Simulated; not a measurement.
# 3-layer 1T-PtSe2 (AA) in a perpendicular field

Wanted: the out-of-plane response of the 3-layer 1T-PtSe2 (AA). A positive field points along +c.

Main program and level: unnamed code; plane-wave DFT, PBEsol-D3(BJ), built-in PAW, in the first sound run; inputs show where later runs differ.

## Step 1: Set-up

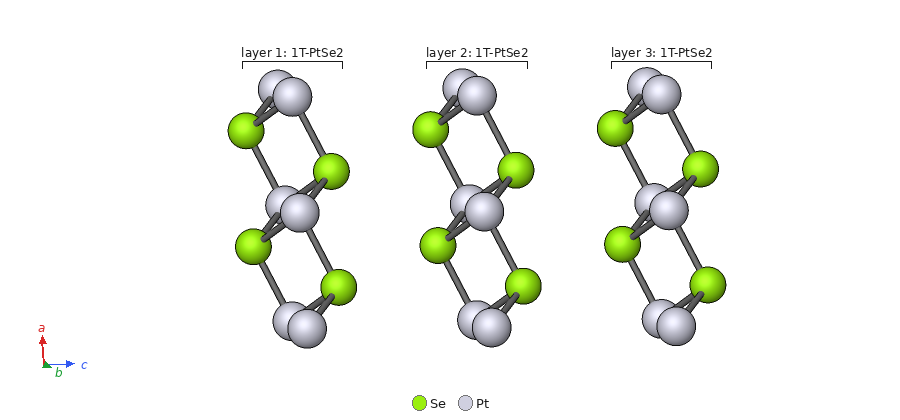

The starting structure, seen from the side, with the c axis across the page (selenium green, platinum light grey). 2×1×1 cells are drawn. Some periodic images of atoms are drawn too.

The cell holds 9 atoms: 6 Se and 3 Pt. Cell: a = 3.750 Å, b = 3.750 Å, c = 31.003 Å, α = 90.0°, β = 90.0°, γ = 120.0°. Regions: layer 1: 1T-PtSe2, 3 atoms (2 Se and 1 Pt); layer 2: 1T-PtSe2, 3 atoms (2 Se and 1 Pt); layer 3: 1T-PtSe2, 3 atoms (2 Se and 1 Pt). Vacuum lies along c.

## Step 2: Relaxing the slab

The starting cell is a guess, so the in-plane lattice and the atoms are relaxed first, with the slab cut off from its images along the normal. The program lengthens the vector along the normal by itself, so c and the volume that it reports differ from the typed ones.

input.yaml

```yaml
crystal:
  lattice:
    - [3.75, 0.0, 0.0]
    - [-1.875, 3.2475952642, 0.0]
    - [0.0, 0.0, 31.0031533865]
  atoms:
    - { symbol: Se, position: [0.6666666667, 0.3333333333, 0.2902930514] }
    - { symbol: Pt, position: [0.0, 0.0, 0.3268654247] }
    - { symbol: Se, position: [0.3333333333, 0.6666666667, 0.3634377979] }
    - { symbol: Se, position: [0.6666666667, 0.3333333333, 0.4634276267] }
    - { symbol: Pt, position: [0.0, 0.0, 0.5] }
    - { symbol: Se, position: [0.3333333333, 0.6666666667, 0.5365723733] }
    - { symbol: Se, position: [0.6666666667, 0.3333333333, 0.6365622021] }
    - { symbol: Pt, position: [0.0, 0.0, 0.6731345753] }
    - { symbol: Se, position: [0.3333333333, 0.6666666667, 0.7097069486] }
  periodic: [true, true, false]
kpoints:
  mp_grid: { grid: [12, 12, 1] }
hamiltonian:
  xc: pbesol
  dispersion: d3bj
scf:
  occupations: { method: fermi_dirac, width: 0.05 }
  convergence: { dr2_threshold: 1.0e-09 }
relax:
  f_tol: 0.004
  max_steps: 90
  cell: {}
output:
  write_potential: true
  write_density: true
  volumetric_format: npy
```

Command:

```
$ dft run input.yaml --threads 8 --pin off --max-ram 12288MiB --backend cpu --events-out ev --progress --plain --runs-dir out
```

Numbers of over 12 decimals in the logs are rounded to 6 here.

Output:

```text
Warning: crystal.periodic: the lattice vector that does not repeat stood 0.000° off the slab's normal, 31.003 Å along it as the deck builds it. The run solves the slab on a vector along the normal, 49.806 Å long, with every atom where it was (on the deck's vector they left 18.00 Å outside them, and the widest stretch free of ions among them is 3.10 Å). A fractional position that the run reports is one of the run's ce [...]
Warning: relax.cell: scf.convergence.dr2_threshold = 1e-9 eV is looser than the 1.7008568316e-10 eV advised for a relaxation that steers and ends on the stress (1e-10 eV for each atom of the cell: 9, times the square of relax.cell.stress_2d_tol = 0.05 N/m over 23.0 Å (the atoms' height at the walk's start and 5 Å past either face), 2.174e-2 GPa, over a crystal's default 0.05). What an SCF threshold leaves in a stress goes as its square root, and in the free energy as the threshold itself, and one threshold admits the most on a small cell: [figures from the program's tests cut] Set scf.convergence.dr2_threshold to 1.7008568316e-10 eV or tighter. [rest of the remark cut]
crystal.periodic: the lattice vector that does not repeat stood 0.000° off the slab's normal, 31.003 Å along it as the deck builds it. The run solves the slab on a vector along the normal, 49.806 Å long, with every atom where it was (on the deck's vector they left 18.00 Å outside them, and the widest stretch free of ions among them is 3.10 Å). A fractional position that the run reports is one of the run's cell, which [...]
Engine: dft, aarch64-unknown-linux-gnu
Pseudopotentials: kind: paw
Pseudopotential: Se, paw, valence charge 16, recommended cutoff 420 eV (normal), Se.paw
Pseudopotential: Pt, paw, valence charge 18, recommended cutoff 420 eV (normal), Pt.paw
Functional definition: PBEsol
  exchange = pbesol_x
  correlation = pbesol_c
Crystal: 9 atoms, lattice volume = 606.565 Å³
Basis set: ecut = 420 eV, 11927 PW (Γ), exchange–correlation on 54×54×720 points (8 copies of the dense FFT grid, shifted against one another)
Bands: 90, of which v1, the nominal top of the filled ones, is band 75 counted from 1 (74 counted from 0)
Symmetry: 12 space group operations
Space group: P-3m1 (ITA 164), of the structure as read, at distance tolerance 8.5e-5 Å
k-points: 19 of 144
Non-local potential: Se, projectors of the file, l = 0: 2, l = 1: 2, l = 2: 3, l = 3: 1
Non-local potential: Pt, projectors of the file, l = 0: 3, l = 1: 2, l = 2: 2, l = 3: 1
PAW form: soft (Blöchl's): semilocal exchange-correlation on the pseudo side does not see the compensation charge
PAW frozen core: Se, regenerated for the run's functional, and the local potential with it (the file was generated under x = pbe(κ = 0.804, μ = 0.219515), c = pbe(β = 0.066725))
PAW frozen core: Pt, regenerated for the run's functional, and the local potential with it (the file was generated under x = pbe(κ = 0.804, μ = 0.219515), c = pbe(β = 0.066725))
PAW one-centre angular grid: Se, 590 points (default); XC on 64 Gauss nodes
PAW one-centre angular grid: Pt, 590 points (default); XC on 64 Gauss nodes
Initial density: superposition of atomic densities (neutral atoms: chi_scale 0, normalization atom), corrected by the library's trained network
Initial wavefunctions: pseudopotential atomic-orbital guess
Functional: x = pbesol(κ = 0.804, μ = 0.123457), c = pbesol(β = 0.046)
SCF iter   1: F=—  HF=-69702.533320 eV  |F-HF|=—  |Δ(HF+E_count)|=         —  Δρ=2.36e-3  dr2=5.95e-2  ethr=1.77e-3  ⟨swp⟩=12.2  Hψ=9489  notcnv=0  defer=33
preconditioner: auto → LDOS  [insulator: Δε(μ)=0.470 eV  Ē_g=10.124 eV  σ=0.050 eV  W_gap=0.98  n_scr=124 (ndim 8)  ℏωp=12.2 eV  f_vac=0.677  D(μ)=0.05/eV (n_scr^D=2)  ε∞_Penn≈2.5  β→1.0]
SCF iter   2: F=—  HF=-69702.530694 eV  |F-HF|=—  |Δ(HF+E_count)|=   2.63e-3  Δρ=2.32e-3  dr2=1.43e-1  ethr=3.96e-5  ⟨swp⟩=4.0  Hψ=4934  notcnv=0  defer=120
SCF iter   3: F=—  HF=-69702.505186 eV  |F-HF|=—  |Δ(HF+E_count)|=   2.55e-2  Δρ=1.12e-3  dr2=5.93e-2  ethr=3.96e-5  ⟨swp⟩=3.6  Hψ=3495  notcnv=0  defer=120
SCF iter   4: F=—  HF=-69702.498741 eV  |F-HF|=—  |Δ(HF+E_count)|=   6.44e-3  Δρ=2.52e-4  dr2=1.13e-3  ethr=3.95e-5  ⟨swp⟩=2.2  Hψ=2030  notcnv=0  defer=120
SCF iter   5: F=—  HF=-69702.499345 eV  |F-HF|=—  |Δ(HF+E_count)|=   6.04e-4  Δρ=2.43e-4  dr2=5.00e-4  ethr=7.56e-7  ⟨swp⟩=3.4  Hψ=3564  notcnv=0  defer=120
SCF iter   6: F=—  HF=-69702.499228 eV  |F-HF|=—  |Δ(HF+E_count)|=   1.17e-4  Δρ=7.62e-5  dr2=4.45e-5  ethr=3.33e-7  ⟨swp⟩=2.9  Hψ=2514  notcnv=0  defer=120
SCF iter   7: F=—  HF=-69702.499209 eV  |F-HF|=—  |Δ(HF+E_count)|=   1.90e-5  Δρ=4.37e-5  dr2=1.28e-5  ethr=2.97e-8  ⟨swp⟩=3.3  Hψ=3394  notcnv=0  defer=120
SCF iter   8: F=—  HF=-69702.499333 eV  |F-HF|=—  |Δ(HF+E_count)|=   1.24e-4  Δρ=8.96e-6  dr2=7.04e-7  ethr=8.51e-9  ⟨swp⟩=3.0  Hψ=3619  notcnv=0  defer=120
SCF iter   9: F=—  HF=-69702.499333 eV  |F-HF|=—  |Δ(HF+E_count)|=   9.23e-8  Δρ=1.92e-6  dr2=3.69e-8  ethr=4.69e-10  ⟨swp⟩=4.0  Hψ=3793  notcnv=0  defer=120
SCF iter  10: F=—  HF=-69702.499333 eV  |F-HF|=—  |Δ(HF+E_count)|=   8.92e-9  Δρ=7.27e-7  dr2=5.51e-9  ethr=2.46e-11  ⟨swp⟩=3.2  Hψ=3598  notcnv=0  defer=120
SCF iter  11: F=-69702.499333 eV  HF=-69702.499333 eV  |F-HF|=2.76e-10  |Δ(HF+E_count)|=   3.09e-9  Δρ=2.78e-7  dr2=9.60e-10  ethr=1.00e-12  ⟨swp⟩=12.7  Hψ=12856  notcnv=0
SCF 1 converged in 11 iterations: F = -69702.499333 eV  dr2 = 9.60e-10
  greatest PAW one-centre occupation: 1.000 electrons in one spin orbital (limit 2), on the Pt atom at site 4 (counted from 0), in its partial waves of l = 0
relax step   1: F+E_penalty+E_count = -69702.49933259 eV  Δ(F+E_penalty+E_count) = +0.000e0 eV  max|allowed force component| = 1.776e0 eV/Å  Δτ_max = 0.0000 Å  P = +8.757 N/m  Ω = 606.565 Å³  fix = [c, alpha, beta]  reactions: c +0.000 N/m  (11 SCF iters, accepted)
Crystal: 9 atoms, lattice volume = 600.662 Å³
Basis set: ecut = 420 eV, 11795 PW (Γ), exchange–correlation on 54×54×720 points (8 copies of the dense FFT grid, shifted against one another)
Initial density: handed on by an earlier stage of this run
Initial wavefunctions: those handed on with the density
iter 1 solved again at ethr=9.31e-5 eV; its pass at ethr=3.10e-3 eV (dr2=1.40e-1 eV) is discarded
SCF iter   1: F=—  HF=-69703.285029 eV  |F-HF|=—  |Δ(HF+E_count)|=         —  Δρ=6.96e-3  dr2=1.41e-1  ethr=9.31e-5  ⟨swp⟩=4.5  Hψ=9151  notcnv=0  defer=1
preconditioner: auto → LDOS  [insulator: Δε(μ)=0.155 eV  Ē_g=9.643 eV  σ=0.050 eV  W_gap=0.65  n_scr=124 (ndim 8)  ℏωp=12.3 eV  f_vac=0.670  D(μ)=0.64/eV (n_scr^D=6)  ε∞_Penn≈2.6  β→1.0]
[...]
relax step   5: F+E_penalty+E_count = -69703.58393650 eV  Δ(F+E_penalty+E_count) = -5.616e-2 eV  max|allowed force component| = 5.790e-2 eV/Å  Δτ_max = 0.1949 Å  P = +0.553 N/m  Ω = 589.364 Å³  energy of the carried Pulay correction = +1.171e-3 eV  fix = [c, alpha, beta]  reactions: c +0.000 N/m  (10 SCF iters, accepted)
[...]
relax step   6: F+E_penalty+E_count = -69703.59201743 eV  Δ(F+E_penalty+E_count) = -8.081e-3 eV  max|allowed force component| = 1.088e-2 eV/Å  Δτ_max = 0.0749 Å  P = +0.137 N/m  Ω = 593.822 Å³  energy of the carried Pulay correction = +8.644e-4 eV  fix = [c, alpha, beta]  reactions: c +0.000 N/m  (9 SCF iters, accepted)
[...]
relax step   7: F+E_penalty+E_count = -69703.59238970 eV  Δ(F+E_penalty+E_count) = -3.723e-4 eV  max|allowed force component| = 1.395e-2 eV/Å  Δτ_max = 0.0275 Å  P = +0.024 N/m  Ω = 594.847 Å³  energy of the carried Pulay correction = +7.942e-4 eV  fix = [c, alpha, beta]  reactions: c +0.000 N/m  (8 SCF iters, accepted)
[...]
relax step   8: F+E_penalty+E_count = -69703.59243489 eV  Δ(F+E_penalty+E_count) = -4.519e-5 eV  max|allowed force component| = 7.820e-3 eV/Å  Δτ_max = 0.0041 Å  P = +0.060 N/m  Ω = 594.881 Å³  energy of the carried Pulay correction = +7.919e-4 eV  fix = [c, alpha, beta]  reactions: c +0.000 N/m  (7 SCF iters, accepted)
[...]
relax step   9: F+E_penalty+E_count = -69703.59243877 eV  Δ(F+E_penalty+E_count) = -3.881e-6 eV  max|allowed force component| = 6.847e-4 eV/Å  Δτ_max = 0.0008 Å  P = +0.000 N/m  Ω = 594.951 Å³  energy of the carried Pulay correction = +7.871e-4 eV  fix = [c, alpha, beta]  reactions: c +0.000 N/m  (6 SCF iters, accepted)
Basis set: ecut = 420 eV, 11675 PW (Γ), exchange–correlation on 50×50×720 points (8 copies of the dense FFT grid, shifted against one another)
Initial wavefunctions: pseudopotential atomic-orbital guess (no wavefunctions were taken with the density)
iter 1 solved again at ethr=8.94e-7 eV; its pass at ethr=3.10e-3 eV (dr2=1.34e-3 eV) is discarded
SCF iter   1: F=—  HF=-69703.591590 eV  |F-HF|=—  |Δ(HF+E_count)|=         —  Δρ=1.71e-5  dr2=2.70e-7  ethr=8.94e-7  ⟨swp⟩=6.1  Hψ=16370  notcnv=0
eigensolver tolerance schedule: the retry pair's looser diagonalisation over-reported the residual by 4973.01 of it (diagonalisation noise at an unbounded share of the residual, at the tolerance the schedule requests for it); recorded, not acted on — ethr = c·dr2/N_el stays at c = 1.0e-1
SCF iter   2: F=—  HF=-69703.591693 eV  |F-HF|=—  |Δ(HF+E_count)|=   1.03e-4  Δρ=3.46e-6  dr2=8.57e-8  ethr=1.80e-10  ⟨swp⟩=5.8  Hψ=5946  notcnv=0
SCF iter   3: F=—  HF=-69703.591693 eV  |F-HF|=—  |Δ(HF+E_count)|=   8.42e-8  Δρ=1.70e-6  dr2=2.50e-8  ethr=5.71e-11  ⟨swp⟩=3.0  Hψ=3571  notcnv=0
SCF iter   4: F=-69703.591693 eV  HF=-69703.591693 eV  |F-HF|=1.44e-9  |Δ(HF+E_count)|=   3.17e-8  Δρ=3.25e-7  dr2=7.71e-10  ethr=1.00e-12  ⟨swp⟩=17.9  Hψ=16482  notcnv=0
SCF 10 converged in 4 iterations: F = -69703.591693 eV  dr2 = 7.71e-10
relax step  10: F+E_penalty+E_count = -69703.59169339 eV  Δ(F+E_penalty+E_count) = +7.454e-4 eV  max|allowed force component| = 6.906e-4 eV/Å  Δτ_max = 0.0000 Å  P = -0.002 N/m  Ω = 594.951 Å³  fix = [c, alpha, beta]  reactions: c -0.000 N/m  stress off target by 1.50e-3 N/m on what of the cell is left free  SCF on the basis re-selected at this cell (its energy is not comparable with the rows above)  (4 SCF iters)
basis re-selected at this cell: Δ(F+E_penalty+E_count) = +7.454e-4 eV, ΔP = -0.002 N/m vs the last step (what re-selecting the basis moved, of the pressure what is left beyond the Pulay correction that the steps carried, after the strain that the cell walked since its last selection, with what the two solves' SCF thresholds leave and, on support functions, any second-order correction that the steps lacked; it is no measure of the basis error at this ecutwfc). The dense FFT grid was sized anew with the basis: this SCF ran on 25×25×360 points, the steps before it on 27×27×360, so part of this shift can come from that change (see relax.cell in the input reference). [rest of the remark cut]
WARN: The output density's exchange-correlation potential varies sharply where the density is thin. Do not read a vacuum level from v_tot or v_xc, or from such a field of the output density. On a cell that repeats whose density bears no net charge and no dipole along the vacuum's axis use v_es (v_loc + v_h of the components); under efield.dipole_correction with no amplitude use v_es + v_field, which holds any externa [...]
SCF converged after 4 iterations
Free energy (F): -69703.591693 eV
Harris-Foulkes:  -69703.591693 eV  (|F-HF|=1.44e-9)
Internal energy: -69703.575532 eV  (E = F + TS)
E sigma→0 (E₀):  -69703.583613 eV
Entropy (-TS):   -0.016161 eV (-1.796 meV/atom)
Fermi energy:    -4.688024 eV
--- Per-component energies (eV) ---
  E_band       = -5587.549064
  E_kinetic    = 2628.971598
  E_local      = -1356516.987873  (includes V_loc(G=0)·N_el)
  E_nonlocal   = -2942.403379
  E_hartree    = 676159.315432
  E_xc         = -1403.888042
  E_vxc        = -1499.702391  (∫ρ·V_xc dr)
  E_paw        = -39160.925548  (= ΣΔE_a)
  E_vpaw       = 423.932269  (= ΣTr[D̂ρ^β])
  E_aug_tail   = -0.002990  (compensation charges beyond the density's cutoff)
  E_ewald      = 651528.848000
  E_disp       = -3.414377  (pairwise vdW)
  E_core_change = 6.911646  (= ΣΔE_core)
  E_smearing   = -0.016161  (= −TS)
  E_closure    = -0.000000  (closes the sum)
  Σ components = -69703.591693   (vs F -69703.591693, Δ=0.00e0)
--- Forces (eV/Å), atoms counted from 1 ---
  atom   1  Se     0.00000000     0.00000000     0.00023043
  atom   2  Pt    -0.00000000    -0.00000000    -0.00069056
  atom   3  Se    -0.00000000    -0.00000000     0.00016811
  atom   4  Se     0.00000000     0.00000000    -0.00018228
  atom   5  Pt     0.00000000    -0.00000000     0.00000000
  atom   6  Se    -0.00000000    -0.00000000     0.00018228
  atom   7  Se     0.00000000     0.00000000    -0.00016811
  atom   8  Pt     0.00000000     0.00000000     0.00069056
  atom   9  Se    -0.00000000    -0.00000000    -0.00023043
  max |Σ_I F_I| component: 1.16e-18 eV/Å
--- 2D stress c σ (N/m, compression-positive) ---
       -0.001502      -0.000000       0.000000
       -0.000000      -0.001502      -0.000000
        0.000000      -0.000000      -0.000000
  P = ½ c Tr σ = -0.0015 N/m
--- Band table (eV; the first three rows and the last of 19) ---
  k-point 0: bands = [... 71 lower, -5.7871, -5.7871, -5.6737, -4.4994, -3.4736, -3.4736, -2.8512, -2.8512, ... 11 higher]
  k-point 1: bands = [... 71 lower, -5.9205, -5.7679, -5.1004, -4.6369, -3.6220, -3.6099, -3.3356, -2.9494, ... 11 higher]
  k-point 2: bands = [... 71 lower, -6.0447, -5.7952, -5.5367, -4.8762, -3.9033, -3.8711, -3.8481, -3.1903, ... 11 higher]
  k-point 18: bands = [... 71 lower, -6.9354, -6.9354, -6.5561, -6.5561, -4.5821, -4.5821, -3.6681, -3.6681, ... 11 higher]
  the weakly bound empty levels are not read free of the cell's end (no_gap_told)
--- Relaxed structure (9 steps of the walk, 9 accepted, 1 SCFs on fresh bases) ---
  F+E_penalty+E_count = -69703.59169339 eV   max|allowed force component| = 6.906e-4 eV/Å   (the final SCF, on the basis selected at the relaxed cell)
  cell:  # Å, volume = 594.9513 Å³
    - [3.713926, 0.0, 0]
    - [-1.856963, 3.216354, 0]
    - [0, 0, 49.806307]
  atoms:
    - { symbol: Se, position: [0.666667, 0.333333, 0.191091] }
    - { symbol: Pt, position: [2.716731344269437e-17, 7.76208955505569e-18, 0.217142] }
    - { symbol: Se, position: [0.333333, 0.666667, 0.242505] }
    - { symbol: Se, position: [0.666667, 0.333333, 0.285680] }
    - { symbol: Pt, position: [0, 0, 0.311237] }
    - { symbol: Se, position: [0.333333, 0.666667, 0.336794] }
    - { symbol: Se, position: [0.666667, 0.333333, 0.379970] }
    - { symbol: Pt, position: [-2.7167313442694346e-17, -7.762089555055691e-18, 0.405333] }
    - { symbol: Se, position: [0.333333, 0.666667, 0.431384] }
```

Elapsed: 1.7 min, on 8 threads of Arm Neoverse V1, shared host; peak memory 2.7 GiB.

Step by step:

```csv
step,energy less that of the first step (eV),largest force component (eV/Å),volume (Å³)
1,0.0000,1.7764,606.57
2,-0.7536,0.3263,600.66
3,-0.9371,0.1892,583.81
4,-1.0284,0.1202,583.31
5,-1.0846,0.0579,589.36
6,-1.0927,0.0109,593.82
7,-1.0931,0.0140,594.85
8,-1.0931,0.0078,594.88
9,-1.0931,0.0007,594.95
10*,-1.0924,0.0007,594.95
```

Relaxation steps marked * repeat the geometry before them on a plane-wave basis chosen anew for their cell, so energy and pressure can jump there.

Forces are held to the 12 operations that the run works with; a distortion that breaks them can't arise in this run.

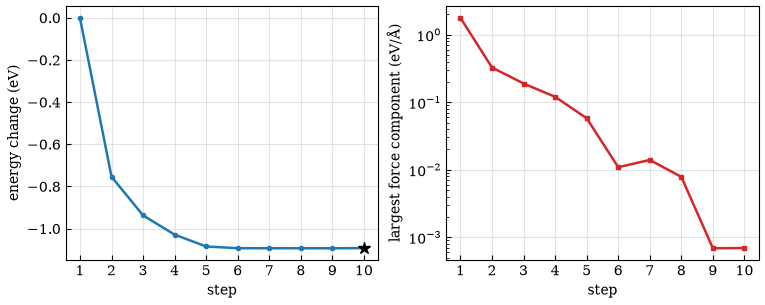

Energy and largest force along the relaxation. Stars mark steps on a basis chosen anew.

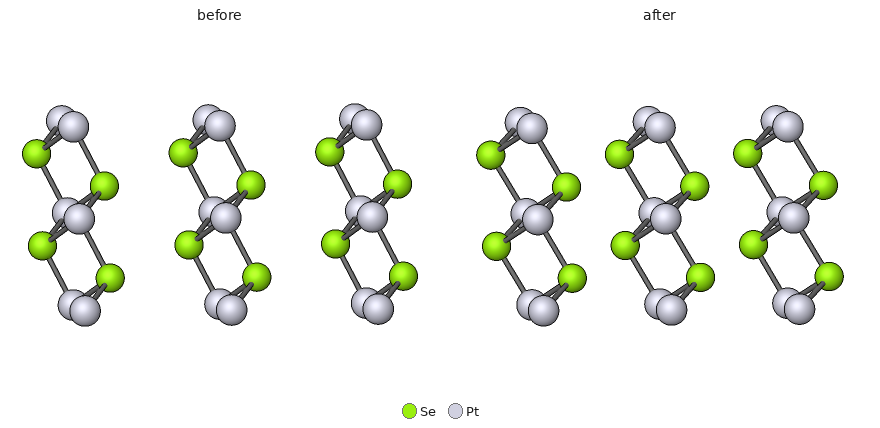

The structure before and after the relaxation, drawn at the same scale.

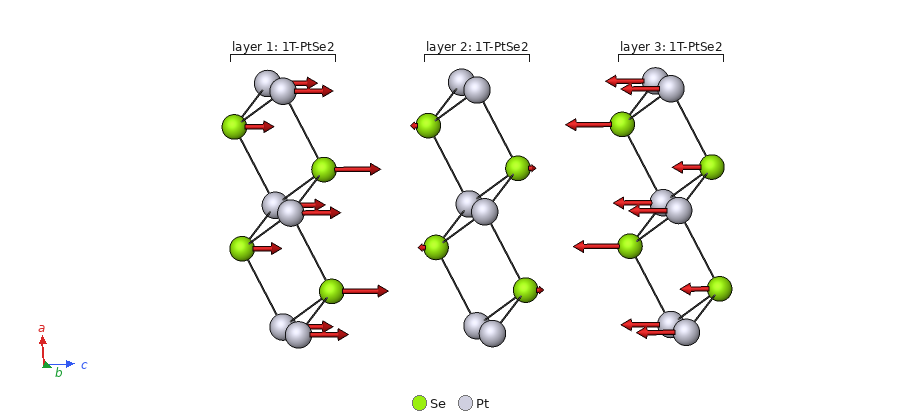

Displacements in the relaxation, exaggerated, measured against the changing cell; the longest in the cell stands for 0.81 Å. 2×1×1 cells are drawn. Some periodic images of atoms are drawn too.

```csv
cell as run,before,after,change
a (Å),3.750,3.714,-1.0 %
b (Å),3.750,3.714,-1.0 %
```

The atoms that moved most (Å, along periodic axes as changes of fractional coordinates times the final cell, across vacuum about the mean position):

```csv
atom,dx,dy,dz,length
Se3,0.000,0.000,0.811,0.811
Se7,0.000,0.000,-0.811,0.811
Pt8,0.000,0.000,-0.681,0.681
Pt2,0.000,0.000,0.681,0.681
Se1,0.000,0.000,0.518,0.518
Se9,0.000,0.000,-0.518,0.518
Se6,0.000,0.000,0.139,0.139
Se4,0.000,0.000,-0.139,0.139
```

This step gave:

* energy at zero smearing: -69703.5836 eV

The lattice constant a goes from 3.750 to 3.714 Å.

[end of part 1 of 3]

[Logs are printed without paths, hosts, clocks, repeated set-up lines and the standing remarks that a program may print on its own settings, such as how far it seeks lower states.]

[Hosts, paths, dates, database ids (printed as entryN), source tags and the programs' standing remarks are cut or masked in the printed files.]

[Maps of the electrostatic potential energy from the program leave out the sawtooth potential of an applied field or a dipole correction, so their vacuum need not be flat; planar profiles and work functions include it.]
